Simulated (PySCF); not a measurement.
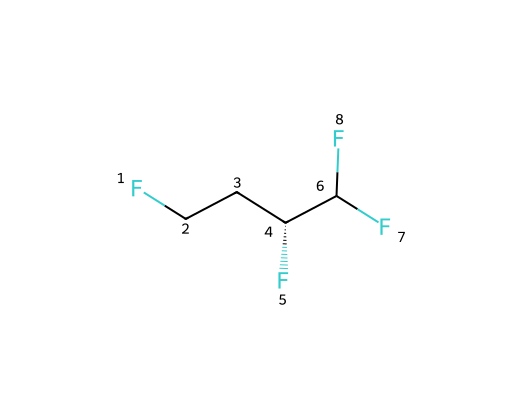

Skeletal drawing with numbered atoms; wedges and dashes mark any stereocentres. The configuration is that of a computed structure (GFN2-xTB).

Give the R/S and E/Z labels.

C4: R.

Write the isomeric SMILES.

FCC[C@@H](F)C(F)F

The B3LYP/pcJ-1 indirect spin-spin coupling run behind this (14 atoms in its input) took 2.4 min on one thread of Arm Neoverse N1, with a peak memory of 1 GiB. The host was shared, so the time is rough.
